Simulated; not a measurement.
# MgS/SrO: band offsets and transmission through a thin layer

Aim: the band alignment of MgS/SrO and what a thin layer of the second crystal passes. The lead is MgS rock salt(001) and the layer set into it SrO rock salt(001), on a common net of side 3.688 Å (-0.3 % and +0.3 % against typed lattice constants near PBE's). Layer spacings come from each crystal relaxed along the normal on that net, and the joins take the mean spacing. The first steps treat the bulk crystals alone. r2SCAN has lattice constants of its own, so the true strain differs.

Calculated with an electronic-structure code; r2SCAN DFT, plane waves, PAW files, in the first sound run; inputs show where later runs differ.

### Step 1. The structure

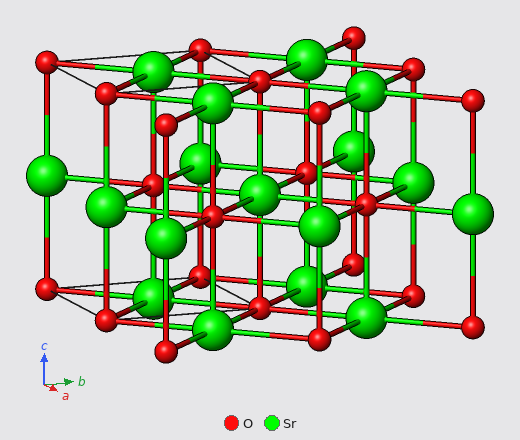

The starting structure, seen slightly off an axis (oxygen red, strontium green). 2×2×1 cells are drawn. Some periodic images of atoms are drawn too.

Structure file:

```cif
data_structure
_symmetry_space_group_name_H-M 'P 1'
_symmetry_Int_Tables_number 1
_cell_length_a 3.6880
_cell_length_b 3.6880
_cell_length_c 5.1891
_cell_angle_alpha 90.000
_cell_angle_beta 90.000
_cell_angle_gamma 90.000
_cell_volume 70.58
loop_
_atom_site_label
_atom_site_type_symbol
_atom_site_fract_x
_atom_site_fract_y
_atom_site_fract_z
_atom_site_occupancy
O1 O 0.00000 0.00000 0.00000 1
Sr2 Sr 0.50000 0.50000 0.00000 1
O3 O 0.50000 0.50000 0.50000 1
Sr4 Sr 0.00000 0.00000 0.50000 1
```

### Step 2. Relaxing along the normal, strain 0.003, crystal SrO rock salt(001)

The crystal is held to the common net and relaxed along the normal.

input.yaml reads:

```yaml
crystal:
  lattice:
    - [3.688, 0.0, 0.0]
    - [0.0, 3.688, 0.0]
    - [0.0, 0.0, 5.1890662674]
  atoms:
    - { symbol: O, position: [0.0, 0.0, 0.0] }
    - { symbol: Sr, position: [0.5, 0.5, 0.0] }
    - { symbol: O, position: [0.5, 0.5, 0.5] }
    - { symbol: Sr, position: [0.0, 0.0, 0.5] }
kpoints:
  mp_grid: { grid: [6, 6, 6] }
scf:
  occupations: { method: fixed }
  max_iter: 120
hamiltonian:
  xc: r2scan
output: {}
relax:
  f_tol: 0.01
  max_steps: 40
  cell: { fix: [a, b, angles] }
```

Launch:

```bash
> dft run input.yaml --threads 4 --pin off --max-ram 10240MiB --backend cpu --events-out ev --progress --plain --runs-dir out
```

Numbers of over 12 decimals in the logs are rounded to 6 here.

The program printed:

```text
Engine: dft, aarch64-unknown-linux-gnu
Pseudopotentials: kind: paw
Pseudopotential: O, paw, valence charge 6, recommended cutoff 500 eV (meta_gga), O.paw
Pseudopotential: Sr, paw, valence charge 10, recommended cutoff 500 eV (meta_gga), Sr.paw
Functional definition: r2SCAN
  parameter k0 = 0.174
  parameter k1 = 0.065
  parameter a1 = 4.9479
  exchange = r2scan_x(k0 = k0, k1 = k1, a1 = a1)
  correlation = r2scan_c
Crystal: 4 atoms, lattice volume = 70.578 Å³
Basis set: ecut = 500 eV, 1811 PW (Γ), exchange–correlation on 108×108×160 points (64 copies of the dense FFT grid, shifted against one another)
Bands: 20, of which v1, the nominal top of the filled ones, is band 16 counted from 1 (15 counted from 0)
Symmetry: 32 space group operations
Space group: I4/mmm (ITA 139), of the structure as read, at distance tolerance 4.1e-5 Å
k-points: 40 of 216
Non-local potential: O, projectors of the file, l = 0: 2, l = 1: 2, l = 2: 1
Non-local potential: Sr, projectors of the file, l = 0: 3, l = 1: 2, l = 2: 2
PAW form: soft (Blöchl's): semilocal exchange-correlation on the pseudo side does not see the compensation charge
PAW frozen core: O, regenerated for the run's functional (the file was generated under x = pbe(κ = 0.804, μ = 0.219515), c = pbe(β = 0.066725))
PAW frozen core: Sr, regenerated for the run's functional (the file was generated under x = pbe(κ = 0.804, μ = 0.219515), c = pbe(β = 0.066725))
PAW one-centre angular grid: O, 302 points (default); XC on 160 Gauss nodes
PAW one-centre angular grid: Sr, 302 points (default); XC on 160 Gauss nodes
Initial density: superposition of atomic densities (neutral atoms: chi_scale 0, normalization atom), corrected by the library's trained network
Initial wavefunctions: pseudopotential atomic-orbital guess
Functional: x = r2scan, c = r2scan; τ floored in thin density (d = 2e-4 eV/Å³)
SCF iter   1: F=—  HF=-8253.944599 eV  |F-HF|=—  |Δ(HF+E_count)|=         —  Δρ=8.26e-3  dr2=6.67e-2  dr2_τ=1.05e-1  ethr=1.77e-3  ⟨swp⟩=5.5  Hψ=3942  notcnv=0  defer=60
preconditioner: auto → none  [insulator: Δε(μ)=4.030 eV  Ē_g=15.693 eV  n_scr=14 (ndim 8)  ℏωp=23.4 eV  f_vac=0.000  ε∞_Penn≈3.2]
SCF iter   2: F=—  HF=-8254.102511 eV  |F-HF|=—  |Δ(HF+E_count)|=   1.58e-1  Δρ=8.81e-3  dr2=3.24e-2  dr2_τ=7.53e-3  ethr=2.08e-4  ⟨swp⟩=2.5  Hψ=1812  notcnv=0  defer=76
SCF iter   3: F=—  HF=-8254.095801 eV  |F-HF|=—  |Δ(HF+E_count)|=   6.71e-3  Δρ=2.37e-3  dr2=2.00e-3  dr2_τ=2.21e-4  ethr=1.01e-4  ⟨swp⟩=2.3  Hψ=1182  notcnv=0  defer=76
SCF iter   4: F=—  HF=-8254.095700 eV  |F-HF|=—  |Δ(HF+E_count)|=   1.01e-4  Δρ=4.64e-4  dr2=1.07e-4  dr2_τ=1.79e-5  ethr=6.25e-6  ⟨swp⟩=2.2  Hψ=1204  notcnv=0  defer=78
SCF iter   5: F=—  HF=-8254.095702 eV  |F-HF|=—  |Δ(HF+E_count)|=   2.23e-6  Δρ=8.66e-5  dr2=4.08e-6  dr2_τ=4.12e-7  ethr=3.34e-7  ⟨swp⟩=2.1  Hψ=1139  notcnv=0  defer=74
SCF iter   6: F=—  HF=-8254.095699 eV  |F-HF|=—  |Δ(HF+E_count)|=   2.97e-6  Δρ=2.96e-5  dr2=6.28e-7  dr2_τ=6.86e-8  ethr=1.28e-8  ⟨swp⟩=2.0  Hψ=1373  notcnv=0  defer=18
SCF iter   7: F=-8254.095699 eV  HF=-8254.095699 eV  |F-HF|=5.60e-8  |Δ(HF+E_count)|=   4.62e-8  Δρ=9.61e-6  dr2=7.02e-8  dr2_τ=1.94e-9  ethr=3.13e-10  ⟨swp⟩=5.0  Hψ=3045  notcnv=0
SCF 1 converged in 7 iterations: F = -8254.095699 eV  dr2 = 7.02e-8
  greatest PAW one-centre occupation: 0.988 electrons in one spin orbital (limit 2), on the Sr atom at site 3 (counted from 0), in its partial waves of l = 0
relax step   1: F+E_penalty+E_count = -8254.09569889 eV  Δ(F+E_penalty+E_count) = +0.000e0 eV  max|allowed force component| = 3.545e-29 eV/Å  Δτ_max = 0.0000 Å  P = -2.388 GPa  Ω = 70.578 Å³  fix = [a, b, alpha, beta, gamma]  reactions: a -2.584, b -2.584 GPa  (7 SCF iters, dr2 threshold 1.00e-7 eV, accepted)
Crystal: 4 atoms, lattice volume = 69.400 Å³
Basis set: ecut = 500 eV, 1771 PW (Γ), exchange–correlation on 108×108×160 points (64 copies of the dense FFT grid, shifted against one another)
Initial density: handed on by an earlier stage of this run
Initial wavefunctions: those handed on with the density
iter 1 solved again at ethr=3.82e-6 eV; its pass at ethr=3.10e-3 eV (dr2=1.22e-3 eV) is discarded
SCF iter   1: F=—  HF=-8254.089240 eV  |F-HF|=—  |Δ(HF+E_count)|=         —  Δρ=1.59e-3  dr2=1.33e-3  dr2_τ=8.82e-3  ethr=3.82e-6  ⟨swp⟩=3.5  Hψ=5131  notcnv=0  defer=39
automatic band count: iteration 1 solves 19 bands in place of 20: the levels show a gap, and the empty bands left out lie too high to hold charge; the band table lists the bands solved (type scf.n_extra_bands for more)
preconditioner: auto → none  [insulator: Δε(μ)=3.721 eV  Ē_g=15.309 eV  n_scr=14 (ndim 8)  ℏωp=23.6 eV  f_vac=0.000  ε∞_Penn≈3.4]
SCF iter   2: F=—  HF=-8254.099810 eV  |F-HF|=—  |Δ(HF+E_count)|=   1.06e-2  Δρ=8.66e-4  dr2=3.22e-4  dr2_τ=2.67e-5  ethr=3.82e-6  ⟨swp⟩=2.8  Hψ=1531  notcnv=0  defer=39
SCF iter   3: F=—  HF=-8254.099812 eV  |F-HF|=—  |Δ(HF+E_count)|=   1.23e-6  Δρ=6.47e-4  dr2=2.59e-4  dr2_τ=3.31e-5  ethr=1.01e-6  ⟨swp⟩=2.1  Hψ=1403  notcnv=0  defer=37
SCF iter   4: F=—  HF=-8254.099759 eV  |F-HF|=—  |Δ(HF+E_count)|=   5.27e-5  Δρ=6.99e-5  dr2=1.51e-6  dr2_τ=3.73e-7  ethr=8.10e-7  ⟨swp⟩=2.0  Hψ=1043  notcnv=0  defer=37
SCF iter   5: F=-8254.099760 eV  HF=-8254.099760 eV  |F-HF|=1.12e-7  |Δ(HF+E_count)|=   9.57e-7  Δρ=2.55e-5  dr2=1.49e-7  dr2_τ=4.92e-8  ethr=1.25e-9  ⟨swp⟩=5.0  Hψ=3381  notcnv=0
SCF 2 converged in 5 iterations: F = -8254.099760 eV  dr2 = 1.49e-7
relax step   2: F+E_penalty+E_count = -8254.09975984 eV  Δ(F+E_penalty+E_count) = -4.061e-3 eV  max|allowed force component| = 6.903e-30 eV/Å  Δτ_max = 0.0000 Å  P = -0.847 GPa  Ω = 69.400 Å³  energy of the carried Pulay correction = +2.889e-4 eV  fix = [a, b, alpha, beta, gamma]  reactions: a -1.811, b -1.811 GPa  (5 SCF iters, dr2 threshold 4.00e-7 eV, accepted)
Crystal: 4 atoms, lattice volume = 69.814 Å³
iter 1 solved again at ethr=6.72e-7 eV; its pass at ethr=3.10e-3 eV (dr2=2.15e-4 eV) is discarded
SCF iter   1: F=—  HF=-8254.099443 eV  |F-HF|=—  |Δ(HF+E_count)|=         —  Δρ=5.70e-4  dr2=1.74e-4  dr2_τ=1.12e-3  ethr=6.72e-7  ⟨swp⟩=3.1  Hψ=4471  notcnv=0  defer=39
automatic band count: iteration 1 solves 19 bands in place of 20: the levels show a gap, and the empty bands left out lie too high to hold charge; the band table lists the bands solved (type scf.n_extra_bands for more)
preconditioner: auto → none  [insulator: Δε(μ)=3.718 eV  Ē_g=15.267 eV  n_scr=14 (ndim 8)  ℏωp=23.5 eV  f_vac=0.000  ε∞_Penn≈3.4]
SCF iter   2: F=—  HF=-8254.100942 eV  |F-HF|=—  |Δ(HF+E_count)|=   1.50e-3  Δρ=2.98e-4  dr2=3.80e-5  dr2_τ=2.91e-6  ethr=5.44e-7  ⟨swp⟩=2.0  Hψ=1481  notcnv=0  defer=39
SCF iter   3: F=—  HF=-8254.100942 eV  |F-HF|=—  |Δ(HF+E_count)|=   9.44e-7  Δρ=2.34e-4  dr2=3.44e-5  dr2_τ=4.52e-6  ethr=1.19e-7  ⟨swp⟩=2.0  Hψ=1328  notcnv=0  defer=39
SCF iter   4: F=-8254.100935 eV  HF=-8254.100935 eV  |F-HF|=1.66e-8  |Δ(HF+E_count)|=   7.23e-6  Δρ=2.81e-5  dr2=2.56e-7  dr2_τ=6.18e-8  ethr=1.25e-9  ⟨swp⟩=4.0  Hψ=3773  notcnv=0
SCF 3 converged in 4 iterations: F = -8254.100935 eV  dr2 = 2.56e-7
relax step   3: F+E_penalty+E_count = -8254.10093525 eV  Δ(F+E_penalty+E_count) = -1.175e-3 eV  max|allowed force component| = 1.535e-30 eV/Å  Δτ_max = 0.0000 Å  P = -1.419 GPa  Ω = 69.814 Å³  energy of the carried Pulay correction = +1.868e-4 eV  fix = [a, b, alpha, beta, gamma]  reactions: a -2.089, b -2.089 GPa  (4 SCF iters, dr2 threshold 4.00e-7 eV, accepted)
[...]
relax step   4: F+E_penalty+E_count = -8254.10094899 eV  Δ(F+E_penalty+E_count) = -1.374e-5 eV  max|allowed force component| = 4.578e-29 eV/Å  Δτ_max = 0.0000 Å  P = -1.381 GPa  Ω = 69.786 Å³  energy of the carried Pulay correction = +1.936e-4 eV  fix = [a, b, alpha, beta, gamma]  reactions: a -2.071, b -2.071 GPa  (4 SCF iters, dr2 threshold 1.50e-8 eV, accepted)
Initial wavefunctions: pseudopotential atomic-orbital guess (no wavefunctions were taken with the density)
iter 1 solved again at ethr=7.62e-7 eV; its pass at ethr=3.10e-3 eV (dr2=2.44e-4 eV) is discarded
SCF iter   1: F=—  HF=-8254.100744 eV  |F-HF|=—  |Δ(HF+E_count)|=         —  Δρ=2.99e-5  dr2=6.09e-8  dr2_τ=3.29e-7  ethr=7.62e-7  ⟨swp⟩=3.1  Hψ=6336  notcnv=0  defer=78
eigensolver tolerance schedule: the retry pair's looser diagonalisation over-reported the residual by 4002.76 of it (diagonalisation noise at 62.58 of the residual, at the tolerance the schedule requests for it); recorded, not acted on — ethr = c·dr2/N_el stays at c = 1.0e-1
preconditioner: auto → none  [insulator: Δε(μ)=3.726 eV  Ē_g=15.600 eV  n_scr=14 (ndim 8)  ℏωp=23.5 eV  f_vac=0.000  ε∞_Penn≈3.3]
SCF iter   2: F=—  HF=-8254.100745 eV  |F-HF|=—  |Δ(HF+E_count)|=   1.50e-6  Δρ=1.54e-5  dr2=1.70e-8  dr2_τ=2.36e-8  ethr=1.90e-10  ⟨swp⟩=3.1  Hψ=1865  notcnv=0  defer=73
SCF iter   3: F=—  HF=-8254.100745 eV  |F-HF|=—  |Δ(HF+E_count)|=   5.29e-8  Δρ=4.74e-6  dr2=1.36e-8  dr2_τ=3.11e-9  ethr=5.31e-11  ⟨swp⟩=2.1  Hψ=1412  notcnv=0  defer=73
SCF iter   4: F=—  HF=-8254.100745 eV  |F-HF|=—  |Δ(HF+E_count)|=   2.42e-9  Δρ=1.30e-6  dr2=6.38e-10  dr2_τ=5.16e-10  ethr=4.26e-11  ⟨swp⟩=2.0  Hψ=1055  notcnv=0  defer=73
SCF iter   5: F=—  HF=-8254.100745 eV  |F-HF|=—  |Δ(HF+E_count)|=  8.00e-11  Δρ=5.02e-7  dr2=8.58e-11  dr2_τ=4.43e-11  ethr=1.99e-12  ⟨swp⟩=2.1  Hψ=1072  notcnv=0  defer=73
SCF iter   6: F=-8254.100745 eV  HF=-8254.100745 eV  |F-HF|=1.82e-12  |Δ(HF+E_count)|=  9.09e-12  Δρ=6.41e-8  dr2=1.11e-12  dr2_τ=5.18e-13  ethr=1.00e-12  ⟨swp⟩=4.9  Hψ=3032  notcnv=0
SCF 5 converged in 6 iterations: F = -8254.100745 eV  dr2 = 1.11e-12
relax step   5: F+E_penalty+E_count = -8254.10074543 eV  Δ(F+E_penalty+E_count) = +2.036e-4 eV  max|allowed force component| = 4.399e-29 eV/Å  Δτ_max = 0.0000 Å  P = -1.379 GPa  Ω = 69.786 Å³  fix = [a, b, alpha, beta, gamma]  reactions: a -2.069, b -2.069 GPa  stress off target by 9.83e-4 GPa on what of the cell is left free  SCF on the basis re-selected at this cell (its energy is not comparable with the rows above)  (6 SCF iters)
basis re-selected at this cell: Δ(F+E_penalty+E_count) = +2.036e-4 eV, ΔP = +0.002 GPa vs the last step (what re-selecting the basis moved, of the pressure what is left beyond the Pulay correction that the steps carried, after the strain that the cell walked since its last selection, with what the two solves' SCF thresholds leave and, on support functions, any second-order correction that the steps lacked; it is no m [...]
SCF converged after 6 iterations
Free energy (F): -8254.100745 eV
Harris-Foulkes:  -8254.100745 eV  (|F-HF|=1.82e-12)
Internal energy: -8254.100745 eV  (E = F + TS)
E sigma→0 (E₀):  -8254.100745 eV
Fermi energy:    7.362030 eV
--- Per-component energies (eV) ---
  E_band       = -149.286303
  E_kinetic    = 847.300099
  E_local      = -1754.615081  (includes V_loc(G=0)·N_el)
  E_nonlocal   = 497.604148
  E_hartree    = 478.020932
  E_xc         = -477.965812
  E_vxc        = -572.790254  (∫ρ·V_xc dr)
  E_paw        = -5750.303298  (= ΣΔE_a)
  E_vpaw       = -155.810437  (= ΣTr[D̂ρ^β])
  E_aug_tail   = 0.002041  (compensation charges beyond the density's cutoff)
  E_vtau       = 32.981338  (kinetic-family band-sum trace: ∫τ·v_τ [+ j·A + Jᵃ·Aᵃ] dr)
  E_ewald      = -2093.787819
  E_core_change = -0.355955  (= ΣΔE_core)
  E_smearing   = -0.000000  (= −TS)
  E_closure    = -0.000000  (closes the sum)
  Σ components = -8254.100745   (vs F -8254.100745, Δ=0.00e0)
--- Forces (eV/Å), atoms counted from 1 ---
  atom   1  O      0.00000000     0.00000000     0.00000000
  atom   2  Sr     0.00000000     0.00000000     0.00000000
  atom   3  O      0.00000000     0.00000000     0.00000000
  atom   4  Sr     0.00000000     0.00000000     0.00000000
  max |Σ_I F_I| component: 1.81e-28 eV/Å
--- Stress (GPa, compression-positive) ---
       -2.069050       0.000000      -0.000000
        0.000000      -2.069050       0.000000
       -0.000000       0.000000       0.000983
  P = ⅓ Tr σ = -1.3790 GPa (-13.790 kbar)
--- Relaxed structure (4 steps of the walk, 4 accepted, 1 SCFs on fresh bases) ---
  F+E_penalty+E_count = -8254.10074543 eV   max|allowed force component| = 4.399e-29 eV/Å   (the final SCF, on the basis selected at the relaxed cell)
  cell:  # Å, volume = 69.7860 Å³
    - [3.688, 0, 0.0]
    - [0, 3.688, 0.0]
    - [0.0, 0.0, 5.130816]
  atoms:
    - { symbol: O, position: [0, 0, 0.0] }
    - { symbol: Sr, position: [0.5, 0.5, 0.0] }
    - { symbol: O, position: [0.5, 0.5, 0.500000] }
    - { symbol: Sr, position: [0, 0, 0.500000] }
```

Elapsed: 7.3 s, on 4 threads of Arm Neoverse V2, shared host; peak memory 0.5 GiB; 27 s of CPU time.

The steps of the relaxation:

```csv
step,energy less that of the first step (eV),largest force component (eV/Å),pressure (GPa),volume (Å³)
1,0.0000,0.0000,-2.39,70.58
2,-0.0041,0.0000,-0.85,69.40
3,-0.0052,0.0000,-1.42,69.81
4,-0.0053,0.0000,-1.38,69.79
5*,-0.0050,0.0000,-1.38,69.79
```

Relaxation steps marked * repeat the geometry before them on a plane-wave basis chosen anew for their cell, so energy and pressure can jump there.

Forces are held to the 32 operations that the run works with; a distortion that breaks them can't arise in this run.

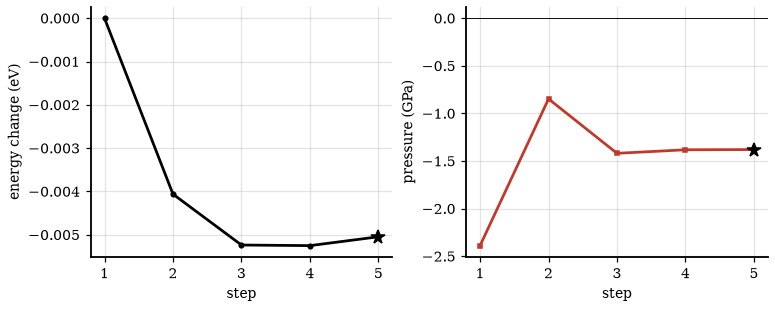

Energy and pressure along the relaxation. Stars mark steps on a basis chosen anew.

```csv
"conventional cell, symmetrised",before,after,change
a (Å),3.688,3.688,+0.0 %
b (Å),3.688,3.688,+0.0 %
c (Å),5.189,5.131,-1.1 %
volume (Å³/atom),17.64,17.45,-1.1 %
```

Final coordinates:

```cif
data_structure
_symmetry_space_group_name_H-M 'P 1'
_symmetry_Int_Tables_number 1
_cell_length_a 3.6880
_cell_length_b 3.6880
_cell_length_c 5.1308
_cell_angle_alpha 90.000
_cell_angle_beta 90.000
_cell_angle_gamma 90.000
_cell_volume 69.79
loop_
_atom_site_label
_atom_site_type_symbol
_atom_site_fract_x
_atom_site_fract_y
_atom_site_fract_z
_atom_site_occupancy
O1 O 0.00000 0.00000 0.00000 1
Sr2 Sr 0.50000 0.50000 0.00000 1
O3 O 0.50000 0.50000 0.50000 1
Sr4 Sr 0.00000 0.00000 0.50000 1
```

Numbers from this step:

```yaml
free_energy: -8254.1007 eV
fermi_energy: 7.362 eV
pressure: -1.379 GPa
```

### Step 3. The bulk crystal and its band edges, strain 0.003, crystal SrO rock salt(001)

The band edges of this cell are searched, off the mesh as well.

input.yaml reads:

```yaml
crystal:
  lattice:
    - [3.688, 0.0, 0.0]
    - [0.0, 3.688, 0.0]
    - [0.0, 0.0, 5.1308158294]
  atoms:
    - { symbol: O, position: [0.0, 0.0, 0.0] }
    - { symbol: Sr, position: [0.5, 0.5, 0.0] }
    - { symbol: O, position: [0.5, 0.5, 0.5] }
    - { symbol: Sr, position: [0.0, 0.0, 0.5] }
kpoints:
  mp_grid: { grid: [8, 8, 6] }
  band_path: { path: [VBM, CBM], npoints: 24 }
scf:
  occupations: { method: fixed }
  max_iter: 120
hamiltonian:
  xc: r2scan
output:
  eigenvalues: true
checkpoint:
  write: SrO.run
  compress: false
  write_wavefunctions: false
```

The program printed:

```text
[...]
Crystal: 4 atoms, lattice volume = 69.786 Å³
Basis set: ecut = 500 eV, 1771 PW (Γ), exchange–correlation on 108×108×160 points (64 copies of the dense FFT grid, shifted against one another)
Bands: 20, of which v1, the nominal top of the filled ones, is band 16 counted from 1 (15 counted from 0)
Symmetry: 32 space group operations
[...]
k-points: 60 of 384
[...]
SCF iter   1: F=—  HF=-8253.946652 eV  |F-HF|=—  |Δ(HF+E_count)|=         —  Δρ=8.32e-3  dr2=6.63e-2  dr2_τ=1.08e-1  ethr=1.77e-3  ⟨swp⟩=5.7  Hψ=5928  notcnv=0  defer=85
[...]
SCF iter   7: F=-8254.100789 eV  HF=-8254.100789 eV  |F-HF|=6.64e-8  |Δ(HF+E_count)|=   4.19e-8  Δρ=1.06e-5  dr2=8.45e-8  dr2_τ=2.35e-9  ethr=3.13e-10  ⟨swp⟩=5.1  Hψ=5584  notcnv=0
SCF 1 converged in 7 iterations: F = -8254.100789 eV  dr2 = 8.45e-8
[...]
NSCF: frozen V_eff on 40 k-points
[...]
SCF converged after 7 iterations
Free energy (F): -8254.100789 eV
[...]
Internal energy: -8254.100789 eV  (E = F + TS)
E sigma→0 (E₀):  -8254.100789 eV
Fermi energy:    7.361772 eV
[...]
--- Band table (eV; the first three rows and the last of 60) ---
  k-point 0: bands = [... 12 lower, 7.2136, 7.3083, 7.3083, 7.3618, 11.0883, 11.7912, 14.0647, 14.0647]
  k-point 1: bands = [... 12 lower, 7.1969, 7.1969, 7.2722, 7.2722, 11.2219, 12.1561, 13.8161, 14.3701]
  k-point 2: bands = [... 12 lower, 7.1656, 7.1656, 7.2016, 7.2016, 11.6158, 12.8956, 13.0362, 14.6166]
  k-point 59: bands = [... 12 lower, 6.8580, 6.8580, 6.8580, 6.8580, 13.9211, 13.9211, 13.9211, 13.9211]
```

Wall time 5.4 s (4 threads); peak memory 0.47 GiB; 20 s of CPU time.

The column dr2 measures how far the density is from self-consistency, as an energy; F and HF (Harris–Foulkes) agree once it is small.

Numbers from this step:

```
free energy         : -8254.1008 eV
gap on the k-mesh   : 3.727 eV
gap on path         : 3.727 eV, by band count; negative where bands overlap
edge places on path : 0, 0 1/A along the path
```

Levels at VBM (eV): -0.41, -0.15, -0.15, -0.05, -0.05, 0.00, 3.73, 4.43, 6.70, 6.70.

The searched edges give 3.73 eV, as on the mesh.

(Part 1 of 5 ends here.)

[Logs are printed without paths, hosts, clocks, repeated set-up lines and the standing remarks that a program may print on its own settings, such as how far it seeks lower states.]

[Hosts, paths, dates, database ids (printed as entryN), source tags and the programs' standing remarks are cut or masked in the printed files.]
